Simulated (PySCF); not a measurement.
## Run report: C$_{4}$H$_{9}$FGe, NMR shielding calculation

C$_{4}$H$_{9}$FGe, computed with GIAO PBE0/pcSseg-1 NMR shielding, non-relativistic, gas phase (PySCF 2.14.0).

The geometry comes from this level: GFN2-xTB. Figures and captions count atoms from 1; the log counts them from 0 in places.

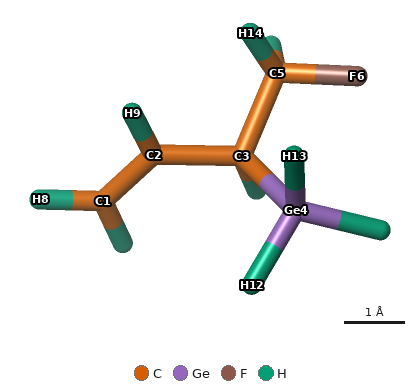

*The structure as given in the input (stick view, seen at a tilt; atoms are numbered from 1 in the order of the input). Sticks mark near contacts.*

Bond lengths as drawn: C–C 1.32 to 1.52 Å, C–F 1.38 Å, C–Ge 2.01 Å, C–H 1.08 to 1.09 Å and Ge–H 1.49 to 1.50 Å.

**Results in brief**

```tsv
quantity	value
outcome	converged
total energy	−2333.844812 hartree
HOMO	−7.29 eV
LUMO	−0.11 eV
dipole moment	1.61 D
isotropic shielding, C	43.3 to 144.7 ppm
isotropic shielding, Ge	1543.5 ppm
isotropic shielding, F	395.9 ppm
isotropic shielding, H	25.8 to 28.7 ppm
hardware	1 CPU thread, shared host
wall time	22 s
peak memory	0.74 GiB
```

**Remarks**

Spin–orbit coupling is left out, which matters for the heavy atoms.

**Input file**
```
{"job": {"kind": "nmr", "xc": "PBE0", "basis": "pcSseg-1"}, "charge": 0, "multiplicity": 1}
C      2.267396     0.253644     0.638372
C      0.984018    -0.021054     0.792347
C      0.036728    -0.270476    -0.325760
Ge    -1.168999     1.307245    -0.609762
C     -0.867231    -1.457434    -0.049276
F     -1.986683    -1.364521    -0.856349
H      2.725767     0.283900    -0.336805
H      2.909771     0.462012     1.476460
H      0.547337    -0.045484     1.783971
H      0.594140    -0.439054    -1.250568
H     -1.879953     1.227301    -1.917772
H     -0.357940     2.565550    -0.572235
H     -2.178885     1.372290     0.490437
H     -1.233067    -1.445048     0.981997
H     -0.396813    -2.420882    -0.266969
```

The first line tells a small driver script what to run in PySCF; the rest is the geometry in Å.

Command:
```bash
OMP_NUM_THREADS=1 python <driver script> task.json out
```

**Output**
```
coarse grid: 55688 points
cycle   1  E = -2333.7612997314  dE = -1.355e-01  |g| = 9.621e-01  |ddm| = 3.451e+00
cycle   2  E = -2333.7225967149  dE =  3.870e-02  |g| = 1.041e+00  |ddm| = 1.076e+00
cycle   3  E = -2333.8423027558  dE = -1.197e-01  |g| = 1.243e-01  |ddm| = 6.870e-01
cycle   4  E = -2333.8441956131  dE = -1.893e-03  |g| = 5.974e-02  |ddm| = 1.131e-01
cycle   5  E = -2333.8447986903  dE = -6.031e-04  |g| = 9.977e-03  |ddm| = 4.927e-02
cycle   6  E = -2333.8448205750  dE = -2.188e-05  |g| = 3.883e-03  |ddm| = 1.018e-02
cycle   7  E = -2333.8448238567  dE = -3.282e-06  |g| = 6.822e-04  |ddm| = 3.508e-03
final grid: 117824 points
cycle   8  E = -2333.8448121558  dE = -2.081e-08  |g| = 9.597e-04  |ddm| = 2.873e-03
cycle   9  E = -2333.8448119303  dE =  2.255e-07  |g| = 1.433e-03  |ddm| = 1.913e-03
cycle  10  E = -2333.8448123438  dE = -4.135e-07  |g| = 1.313e-04  |ddm| = 1.100e-03
cycle  11  E = -2333.8448123478  dE = -3.984e-09  |g| = 3.018e-05  |ddm| = 1.275e-04
cycle  12  E = -2333.8448123479  dE = -1.874e-10  |g| = 5.987e-06  |ddm| = 3.156e-05
```

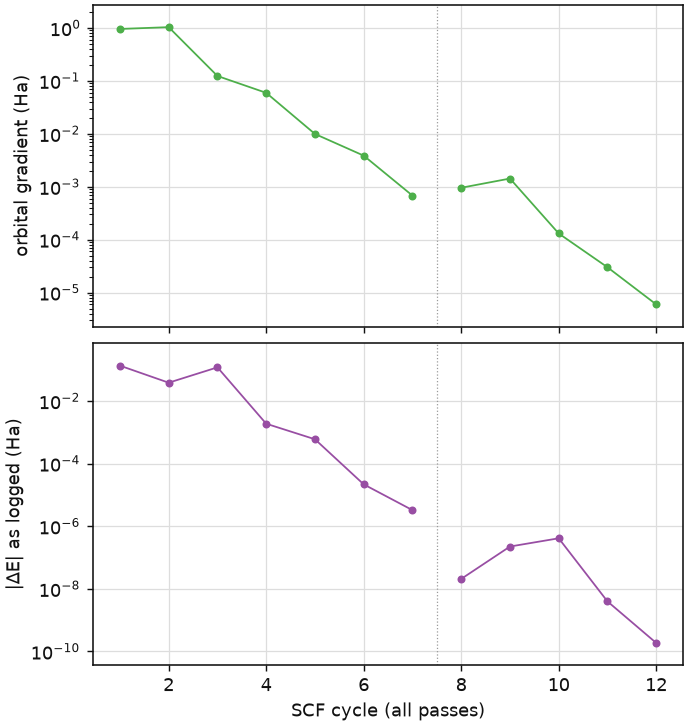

*Convergence of the self-consistent field: orbital gradient and size of the energy change against the SCF cycle. The dotted line marks the change from a coarse to the final integration grid.*

The first 7 cycles use a coarse grid, the final grid takes over at cycle 8, and the field converges after 12 cycles in all.

```
converged SCF energy = -2333.8448123479

GIAO shielding tensors (ppm)
atom      isotropic    diamagn.    paramagn.     s11        s22        s33       span
  0 C       65.906     253.251    -187.345    -46.218     85.223    158.713    204.931
  1 C       43.273     256.185    -212.913    -77.222     53.507    153.532    230.754
  2 C      144.669     249.134    -104.465    117.913    148.119    167.976     50.063
  3 Ge    1543.464    2755.925   -1212.461   1445.063   1518.601   1666.728    221.665
  4 C       98.207     243.482    -145.275     61.352     82.038    151.230     89.879
  5 F      395.881     474.650     -78.769    339.285    380.804    467.554    128.269
  6 H       26.257      31.513      -5.256     22.518     25.330     30.923      8.405
  7 H       26.496      29.180      -2.684     23.288     25.337     30.861      7.573
  8 H       25.803      32.083      -6.280     23.280     24.699     29.431      6.150
  9 H       28.684      33.026      -4.341     26.045     27.118     32.890      6.846
 10 H       27.751      29.541      -1.789     20.809     23.122     39.323     18.513
 11 H       28.426      29.620      -1.194     22.007     23.562     39.708     17.701
 12 H       28.070      29.627      -1.557     21.856     23.361     38.994     17.138
 13 H       27.200      29.964      -2.764     23.143     27.238     31.219      8.076
 14 H       26.642      28.813      -2.171     22.530     26.612     30.785      8.255
```

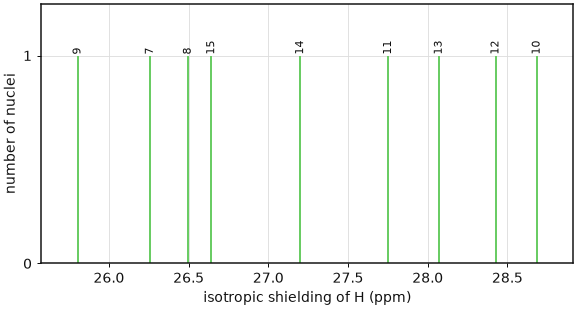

*Isotropic shieldings of the hydrogen nuclei in this fixed geometry, labelled by atom number; shielding grows to the right, so chemical shift grows to the left.*

The least shielded is H9 (25.8 ppm), the most shielded H10 (28.7 ppm).

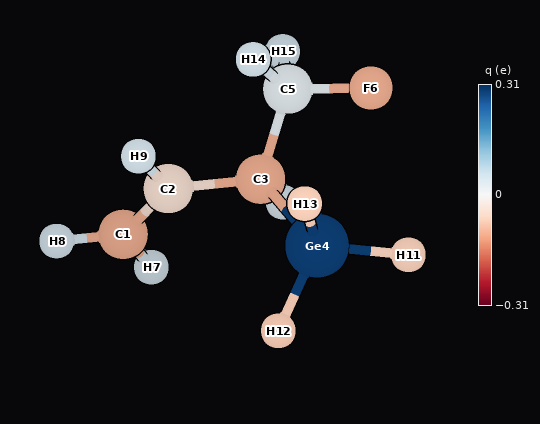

*Hirshfeld charges, as the colour of each atom (ball-and-stick view, seen at a tilt; atoms are numbered from 1 in the order of the input).*

By element: C −0.11 to +0.02, Ge +0.29, F −0.11 and H −0.08 to +0.05 e.

Hardware: one thread of Arm Neoverse V2. The machine was shared with other jobs.
